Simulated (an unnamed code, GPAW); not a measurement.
**Ballistic transport through a Ge chain with a Cl atom on top of one atom, cheap and dear**

How well does a Ge chain with a Cl atom on top of one atom conduct at low bias, and how far do basis and functional move the answer?

Main program and level: GPAW 26.7.0 and the unnamed code; unnamed-code plane waves; Landauer transmission by layers, zero bias, in the first sound run; inputs show where later runs differ.

## Step 1: The structure

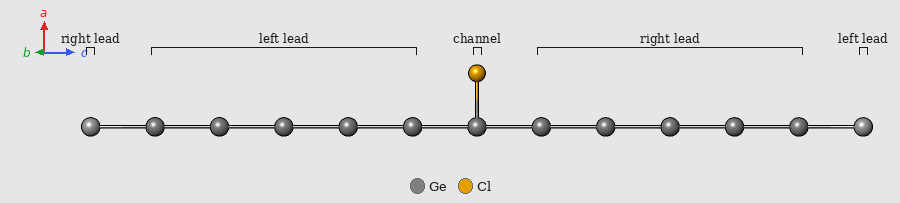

The starting structure, seen from the side, with the c axis across the page (germanium grey, chlorine orange). Some periodic images of atoms are drawn too.

The cell holds 12 atoms: 11 Ge and 1 Cl. Its edges and angles: a = 9.000 Å, b = 9.000 Å, c = 25.850 Å, α = 90.0°, β = 90.0°, γ = 90.0°. Regions: left lead, 5 atoms (5 Ge); channel, 2 atoms (1 Ge and 1 Cl); right lead, 5 atoms (5 Ge). Vacuum lies along a and b. The structure is stacked along c, and the current runs across the ab planes.

## Step 2: Plane-wave reference (PBE)

Plane waves give the reference curve, free of the bias of atom-centred orbitals.

Input file input.yaml:

```yaml
crystal:
  lattice:
    - [9.0, 0.0, 0.0]
    - [0.0, 9.0, 0.0]
    - [0.0, 0.0, 25.85]
  atoms:
    - { symbol: Ge, position: [0.5, 0.5, 0.0454545455] }
    - { symbol: Ge, position: [0.5, 0.5, 0.1363636364] }
    - { symbol: Ge, position: [0.5, 0.5, 0.2272727273] }
    - { symbol: Ge, position: [0.5, 0.5, 0.3181818182] }
    - { symbol: Ge, position: [0.5, 0.5, 0.4090909091] }
    - { symbol: Ge, position: [0.5, 0.5, 0.5] }
    - { symbol: Cl, position: [0.715722222, 0.5, 0.5] }
    - { symbol: Ge, position: [0.5, 0.5, 0.5909090909] }
    - { symbol: Ge, position: [0.5, 0.5, 0.6818181818] }
    - { symbol: Ge, position: [0.5, 0.5, 0.7727272727] }
    - { symbol: Ge, position: [0.5, 0.5, 0.8636363636] }
    - { symbol: Ge, position: [0.5, 0.5, 0.9545454545] }
kpoints:
  mp_grid: { grid: [1, 1, 3] }
hamiltonian:
  xc: pbe
scf:
  occupations: { method: fermi_dirac, width: 0.1 }
output:
  transmission:
    leads: [[0, 1]]
    e_range: [-2, 2]
    de: 0.05
    kmesh: [1, 1]
    reduced_basis: true
  write_potential: true
  write_density: true
  volumetric_format: npy
  elf: true
```

Run with:

```console
dft run input.yaml --threads 2 --pin off --max-ram 4096MiB --backend cpu --events-out ev --progress --plain --runs-dir out
```

Numbers of over 12 decimals in the logs are rounded to 6 here.

What it wrote:

```text
Engine: dft, aarch64-unknown-linux-gnu
Pseudopotentials: kind: paw
Pseudopotential: Ge, paw, valence charge 14, recommended cutoff 420 eV (normal), Ge.paw
Pseudopotential: Cl, paw, valence charge 7, recommended cutoff 420 eV (normal), Cl.paw
Functional definition: PBE
  parameter kappa = 0.804
  parameter beta = 0.066725
  exchange = pbe_x(kappa = kappa, mu = beta*pi^2/3)
  correlation = pbe_c(beta = beta)
Crystal: 12 atoms, lattice volume = 2093.850 Å³
Basis set: ecut = 420 eV, 40939 PW (Γ)
Bands: 97, of which v1, the nominal top of the filled ones, is band 81 counted from 1 (80 counted from 0)
Symmetry: 4 space group operations
Space group: Pmm2 (ITA 25), of the structure as read, at distance tolerance 1.3e-4 Å
k-points: 2 of 3
Non-local potential: Ge, projectors of the file, l = 0: 2, l = 1: 2, l = 2: 3, l = 3: 1
Non-local potential: Cl, projectors of the file, l = 0: 2, l = 1: 2, l = 2: 2
PAW form: soft (Blöchl's): semilocal exchange-correlation on the pseudo side does not see the compensation charge
PAW one-centre angular grid: Ge, 590 points (default); XC on 64 Gauss nodes
PAW one-centre angular grid: Cl, 110 points (default); XC on 64 Gauss nodes
Initial density: superposition of atomic densities (neutral atoms: chi_scale 0, normalization atom), corrected by the library's trained network
Initial wavefunctions: pseudopotential atomic-orbital guess
Functional: x = pbe(κ = 0.804, μ = 0.219515), c = pbe(β = 0.066725)
SCF iter   1: F=—  HF=-48308.211074 eV  |F-HF|=—  |Δ(HF+E_count)|=         —  Δρ=2.60e-3  dr2=9.49e-1  ethr=1.77e-3  ⟨swp⟩=5.5  Hψ=672  notcnv=0  defer=2
preconditioner: auto → LDOS  [insulator: Δε(μ)=0.241 eV  Ē_g=6.620 eV  σ=0.100 eV  W_gap=0.54  n_scr=210 (ndim 8)  ℏωp=5.7 eV  f_vac=0.744  D(μ)=9.43/eV (n_scr^D=26)  ε∞_Penn≈1.7  β→1.0]
SCF iter   2: F=—  HF=-48308.152059 eV  |F-HF|=—  |Δ(HF+E_count)|=   5.90e-2  Δρ=8.11e-4  dr2=2.29e-2  ethr=5.89e-4  ⟨swp⟩=3.0  Hψ=250  notcnv=0  defer=4
SCF iter   3: F=—  HF=-48308.152289 eV  |F-HF|=—  |Δ(HF+E_count)|=   2.29e-4  Δρ=3.42e-4  dr2=7.01e-3  ethr=1.42e-5  ⟨swp⟩=2.0  Hψ=354  notcnv=0  defer=4
SCF iter   4: F=—  HF=-48308.151392 eV  |F-HF|=—  |Δ(HF+E_count)|=   8.97e-4  Δρ=1.01e-4  dr2=3.58e-4  ethr=4.35e-6  ⟨swp⟩=2.0  Hψ=283  notcnv=0  defer=4
SCF iter   5: F=—  HF=-48308.151412 eV  |F-HF|=—  |Δ(HF+E_count)|=   2.02e-5  Δρ=3.59e-5  dr2=7.13e-5  ethr=2.22e-7  ⟨swp⟩=2.0  Hψ=341  notcnv=0  defer=4
SCF iter   6: F=—  HF=-48308.151534 eV  |F-HF|=—  |Δ(HF+E_count)|=   1.22e-4  Δρ=1.34e-5  dr2=3.68e-6  ethr=4.43e-8  ⟨swp⟩=2.0  Hψ=347  notcnv=0  defer=4
SCF iter   7: F=—  HF=-48308.151534 eV  |F-HF|=—  |Δ(HF+E_count)|=   1.96e-7  Δρ=2.87e-6  dr2=2.79e-7  ethr=2.29e-9  ⟨swp⟩=2.0  Hψ=346  notcnv=0  defer=4
SCF iter   8: F=-48308.151534 eV  HF=-48308.151534 eV  |F-HF|=1.52e-8  |Δ(HF+E_count)|=   1.23e-7  Δρ=9.03e-7  dr2=2.59e-8  ethr=6.21e-11  ⟨swp⟩=13.5  Hψ=593  notcnv=0
SCF 1 converged in 8 iterations: F = -48308.151534 eV  dr2 = 2.59e-8
  greatest PAW one-centre occupation: 0.998 electrons in one spin orbital (limit 2), on the Ge atom at site 5 (counted from 0), in its partial waves of l = 2
transmission: 32 of 192 steps passed
transmission: 64 of 192 steps passed
[...]
transmission: 192 of 192 steps passed
WARN: The output density's exchange-correlation potential varies sharply where the density is thin. Do not read a vacuum level from v_tot or v_xc, or from such a field of the output density. On a cell that repeats whose density bears no net charge and no dipole along the vacuum's axis use v_es (v_loc + v_h of the components); under efield.dipole_correction with no amplitude use v_es + v_field, which holds any externa [...]
SCF converged after 8 iterations
Free energy (F): -48308.151534 eV
Harris-Foulkes:  -48308.151534 eV  (|F-HF|=1.52e-8)
Internal energy: -48307.822651 eV  (E = F + TS)
E sigma→0 (E₀):  -48307.987093 eV
Entropy (-TS):   -0.328883 eV (-27.407 meV/atom)
Fermi energy:    -3.181927 eV
--- Per-component energies (eV) ---
  E_band       = -3455.822549
  E_kinetic    = 1367.008557
  E_local      = -54232.088060  (includes V_loc(G=0)·N_el)
  E_nonlocal   = 4601.905804
  E_hartree    = 24495.786878
  E_xc         = -922.851277
  E_vxc        = -809.081192  (∫ρ·V_xc dr)
  E_paw        = -22842.606630  (= ΣΔE_a)
  E_vpaw       = -3375.128754  (= ΣTr[D̂ρ^β])
  E_aug_tail   = 0.003392  (compensation charges beyond the density's cutoff)
  E_ewald      = -774.981315
  E_smearing   = -0.328883  (= −TS)
  E_closure    = -0.000000  (closes the sum)
  Σ components = -48308.151534   (vs F -48308.151534, Δ=0.00e0)
--- Band table (eV) ---
  k-point 0: bands = [... 77 lower, -3.7805, -3.4338, -3.3429, -3.3082, -2.9410, -2.3417, -2.2349, -2.2237, ... 12 higher]
  k-point 1: bands = [... 77 lower, -3.7260, -3.6514, -3.4169, -3.0775, -3.0706, -2.8250, -2.6928, -2.2401, ... 12 higher]
--- Transmission ---
  basis      : 717 plane waves across, 32 finite elements along
  points     : 1, standing for a mesh of 1 x 1
  energies   : 81 from -2.000000 to 2.000000 eV about the Fermi level, 0.050000 eV apart; the leads are filled to 0.000000 eV, and channels, transmission and decay are at 0.000000 eV
  crystal 0  : Ge1, at the sites [0, 1], period 2.3500 Å, over 23.50 Å; its Hamiltonian steps by up to 27.9 meV: too much for a lead, lay more layers or, if its atoms are ordered, name the step of that order
    offset         : up to 0.0000 Å between an atom of the period and one for which it stands
    channels       : 3.000000e0 a spin
    conductance    : none, the energies end too early or step too widely for 300 K: set another output.transmission.e_range or a lower de, or, where they end at an eighth of basis.ecutwfc, a higher one
  junction   : crystal 0 to crystal 0, 0.70 to 24.20 Å
    transmission   : 2.002763e0 a spin
    error estimate : 1.884480e-4 a spin from the reduction of the transverse basis, at the most 9.121715e-4 at 2.000000 eV
    conductance    : none, the energies end too early or step too widely for 300 K: set another output.transmission.e_range or a lower de, or, where they end at an eighth of basis.ecutwfc, a higher one
```

It took 1.8 min on 2 threads of Arm Neoverse V2, shared host; peak memory 2.1 GiB.

This run has no spin polarisation although its electron count is odd.

Numbers from this step:

| Property | Result |
| --- | --- |
| free energy | -48308.1515 eV |
| smearing term TS | 0.3289 eV |
| symmetry operations | 4 |
| lead level | 0 eV from the Fermi level |
| transmission at the Fermi level (one spin) | 2.003 |
| open channels of the lead at the Fermi level (one spin) | 3 |
| step of the potential along the lead | 27.9 meV |
| offset of the lead | 0 Å |

One spin. The transmission, zone mean by energy, zero at the Fermi level:

| energy (eV) | transmission, zone mean |
| --- | --- |
| -2.000 | 0.997 |
| -1.800 | 0.996 |
| -1.600 | 0.995 |
| -1.400 | 0.993 |
| -1.200 | 0.989 |
| -1.000 | 1.52 |
| -0.800 | 1.73 |
| -0.600 | 1.88 |
| -0.400 | 1.98 |
| -0.200 | 2.01 |
| 0.000 | 2.00 |
| 0.200 | 1.98 |
| 0.400 | 1.98 |
| 0.600 | 1.99 |
| 0.800 | 2.01 |
| 1.000 | 2.03 |
| 1.200 | 2.05 |
| 1.400 | 2.06 |
| 1.600 | 2.07 |
| 1.800 | 2.07 |
| 1.950 | 2.08 |
| 2.000 | 2.04 |

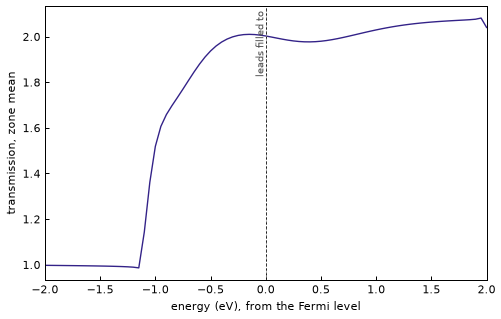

Transmission, zone mean, plotted against energy.

One spin. The open channels, zone mean by energy, zero at the Fermi level:

| energy (eV) | open channels, zone mean |
| --- | --- |
| -2.000 | 1 |
| -1.800 | 1 |
| -1.600 | 1 |
| -1.400 | 1 |
| -1.200 | 1 |
| -1.000 | 3 |
| -0.800 | 3 |
| -0.600 | 3 |
| -0.400 | 3 |
| -0.200 | 3 |
| 0.000 | 3 |
| 0.200 | 3 |
| 0.400 | 3 |
| 0.600 | 3 |
| 0.800 | 3 |
| 1.000 | 3 |
| 1.200 | 3 |
| 1.400 | 3 |
| 1.600 | 3 |
| 1.800 | 3 |
| 2.000 | 3 |

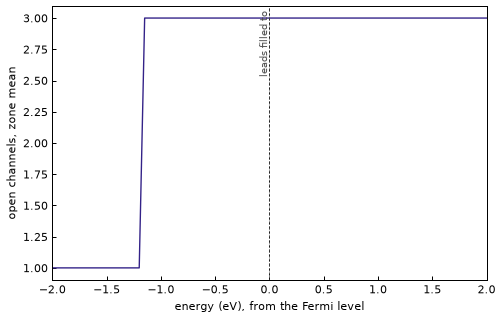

Open channels, zone mean against energy.

Crystal 0, spin -, k parallel (0, 0); distinct values, listed up to 1.5 1/Å. Table of Im kz of the slowest decaying states by energy, zero at the Fermi level:

| energy (eV) | decay 1 (Å⁻¹) | decay 2 (Å⁻¹) | decay 3 (Å⁻¹) | decay 4 (Å⁻¹) |
| --- | --- | --- | --- | --- |
| -2.000 | 0.459 | 0.459 | 1.23 | 1.36 |
| -1.500 | 0.295 | 0.295 | 1.17 | 1.31 |
| -1.000 | 1.12 | 1.26 | 1.34 | 1.34 |
| -0.500 | 1.06 | 1.20 | 1.29 | 1.30 |
| 0.000 | 0.990 | 1.15 | 1.24 | 1.25 |
| 0.500 | 0.920 | 1.09 | 1.19 | 1.19 |
| 1.000 | 0.845 | 1.03 | 1.13 | 1.14 |
| 1.500 | 0.762 | 0.961 | 1.07 | 1.08 |
| 2.000 | 0.668 | 0.890 | 1.00 | 1.02 |

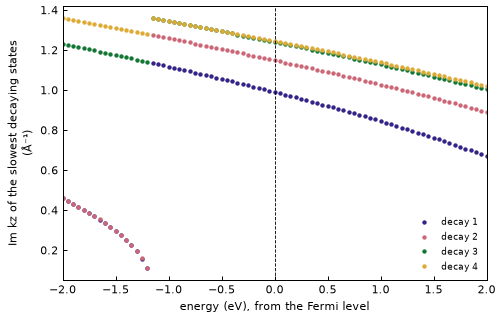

Im kz of the slowest decaying states against energy.

Crystal 0, spin -, k parallel (0, 0). Re kz of states that move upwards against energy, zero at the Fermi level:

| energy (eV) | channel 1 (Å⁻¹) | channel 2 (Å⁻¹) | channel 3 (Å⁻¹) |
| --- | --- | --- | --- |
| -2.0000 | -1.23 | - | - |
| -1.7500 | -1.21 | - | - |
| -1.5000 | -1.19 | - | - |
| -1.2500 | -1.17 | - | - |
| -1.0000 | -1.14 | 0.194 | 0.195 |
| -0.7500 | -1.12 | 0.317 | 0.318 |
| -0.5000 | -1.10 | 0.405 | 0.405 |
| -0.2500 | -1.08 | 0.478 | 0.478 |
| 0.0000 | -1.06 | 0.541 | 0.541 |
| 0.2500 | -1.04 | 0.598 | 0.598 |
| 0.5000 | -1.02 | 0.650 | 0.650 |
| 0.7500 | -1.00 | 0.699 | 0.699 |
| 1.0000 | -0.984 | 0.745 | 0.745 |
| 1.2500 | -0.965 | 0.789 | 0.789 |
| 1.5000 | -0.946 | 0.831 | 0.831 |
| 1.7500 | -0.927 | 0.871 | 0.871 |
| 2.0000 | -0.908 | 0.910 | 0.910 |

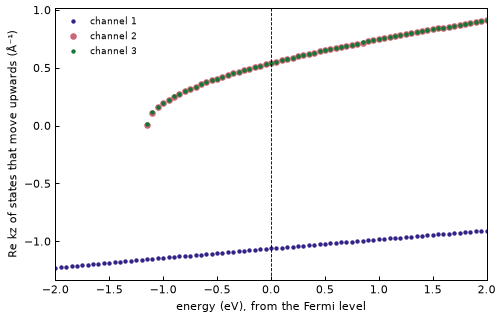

Re kz of states that move upwards, plotted against energy.

The electrostatic potential energy of an electron (with the applied field's), less the Fermi level, planar mean oscillates, so the rows of the table below give means over windows of 2.3 Å about each position, cut where the curve ends. Its maxima inside the range that stand out by 2 % of the span (Å: eV): 2.3: 4.50, 4.7: 4.48, 7.0: 4.47, 9.3: 4.44, 11.6: 4.14, 14.2: 4.14, 16.5: 4.44, 18.8: 4.47, 21.1: 4.48, 23.6: 4.50. Its minima: 1.1: 3.27, 3.6: 3.29, 5.9: 3.24, 8.2: 3.26, 10.6: 3.09, 12.9: 1.55, 15.2: 3.09, 17.7: 3.26, 20.0: 3.24, 22.3: 3.29, 24.7: 3.27.

Table of electrostatic potential energy of an electron (with the applied field's), less the Fermi level, planar mean by z; means over each step:

| z (Å) | electrostatic potential energy of an electron (with the applied field's), less the Fermi level, planar mean (eV) |
| --- | --- |
| 1.15 | 3.87 |
| 3.45 | 3.88 |
| 5.75 | 3.84 |
| 8.05 | 3.85 |
| 10.35 | 3.71 |
| 12.65 | 2.84 |
| 14.95 | 3.63 |
| 17.25 | 3.85 |
| 19.55 | 3.85 |
| 21.85 | 3.88 |
| 24.15 | 3.89 |

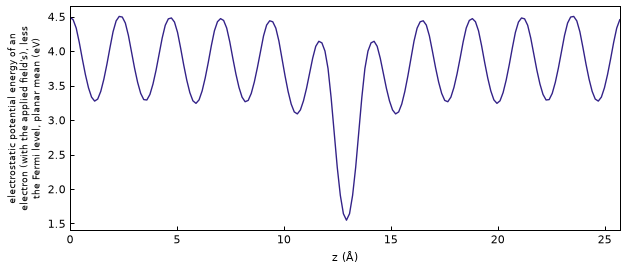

Electrostatic potential energy of an electron (with the applied field's), less the Fermi level, planar mean, plotted against z.

The valence density, planar mean oscillates, so the rows of the table below give means over windows of 2.3 Å about each position, cut where the curve ends. Its maxima inside the range that stand out by 2 % of the span (Å: e/Å³): 1.1: 0.230, 3.6: 0.222, 5.9: 0.231, 8.2: 0.228, 10.6: 0.225, 12.9: 0.288, 15.2: 0.225, 17.7: 0.228, 20.0: 0.231, 22.3: 0.222, 24.7: 0.230. Its minima: 2.3: 0.0189, 4.7: 0.0188, 7.0: 0.0187, 9.3: 0.0194, 11.6: 0.0229, 14.2: 0.0229, 16.5: 0.0194, 18.8: 0.0187, 21.1: 0.0188, 23.6: 0.0189.

The valence density, planar mean by z; means over each step:

| z (Å) | valence density, planar mean (e/Å³) |
| --- | --- |
| 1.15 | 0.0747 |
| 3.45 | 0.0748 |
| 5.75 | 0.0746 |
| 8.05 | 0.0749 |
| 10.35 | 0.0750 |
| 12.65 | 0.110 |
| 14.95 | 0.0767 |
| 17.25 | 0.0749 |
| 19.55 | 0.0745 |
| 21.85 | 0.0746 |
| 24.15 | 0.0745 |

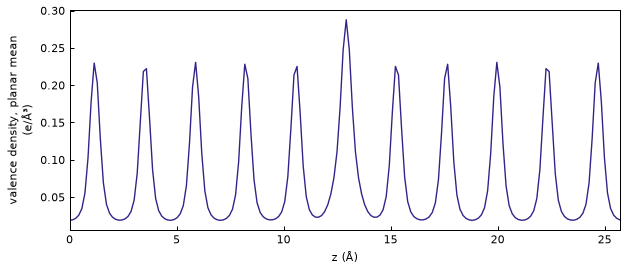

Valence density, planar mean against z.

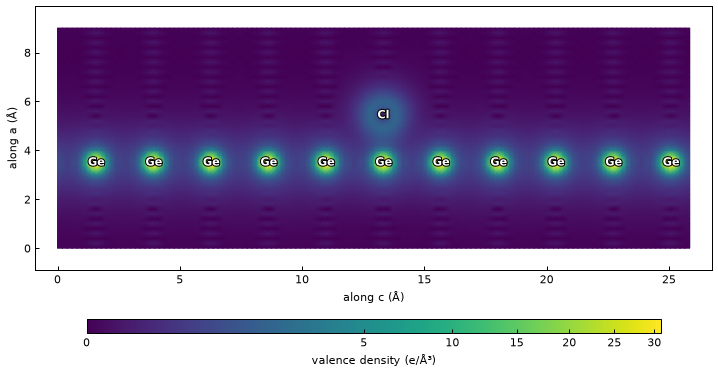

Valence density in the ca plane at fractional y = 0.500, with atoms of Ge and Cl within 0.2 Å of it. It is the smooth field of the valence electrons, not physical close to the nuclei. The colour scale is stretched toward low values.

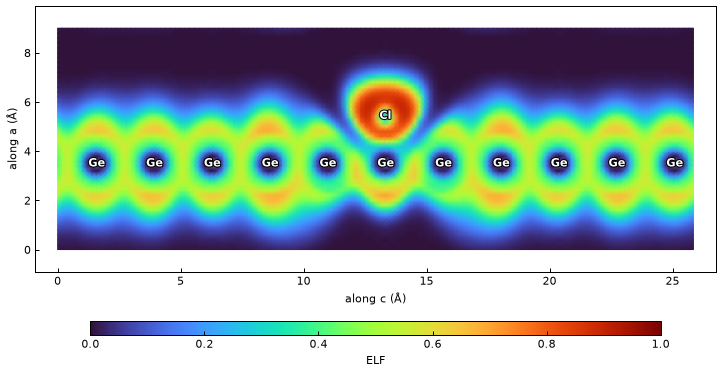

ELF in the ca plane at fractional y = 0.500, with atoms of Ge and Cl within 0.2 Å of it. It is the smooth field of the valence electrons, not physical close to the nuclei.

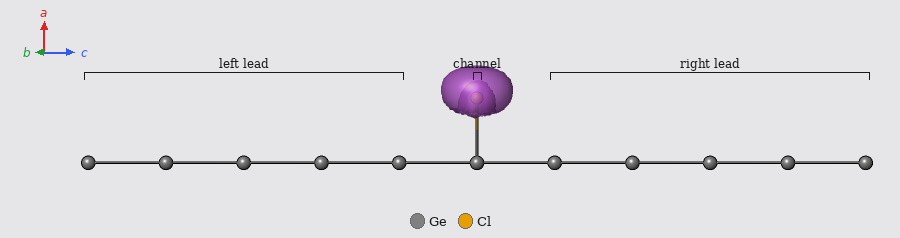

Surface of ELF = 0.82.

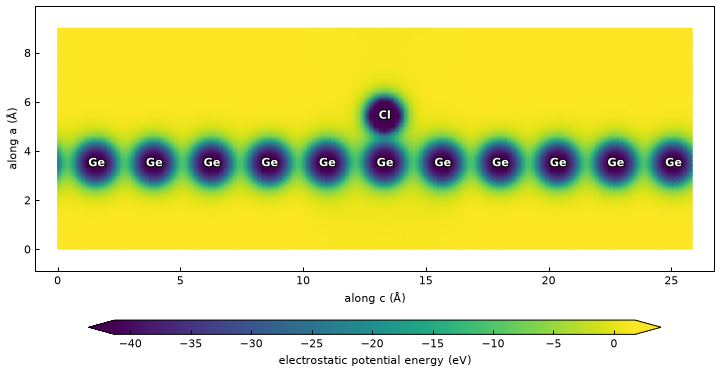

Electrostatic potential energy in the ca plane at fractional y = 0.500, with atoms of Ge and Cl within 0.2 Å of it. With pseudopotentials it is smooth inside the atoms' cores, unlike the true potential.

T at the Fermi level is 2.00; the potential still steps by 27.9 meV from one lead period to the next, more than the program accepts for a lead, so the cell is too short for a firm reference, and the program's own error estimates apply.

(Part 1 of 3 ends here.)

[Logs are printed without paths, hosts, clocks, repeated set-up lines and the standing remarks that a program may print on its own settings, such as how far it seeks lower states.]

[Hosts, paths, dates, database ids (printed as entryN), source tags and the programs' standing remarks are cut or masked in the printed files.]
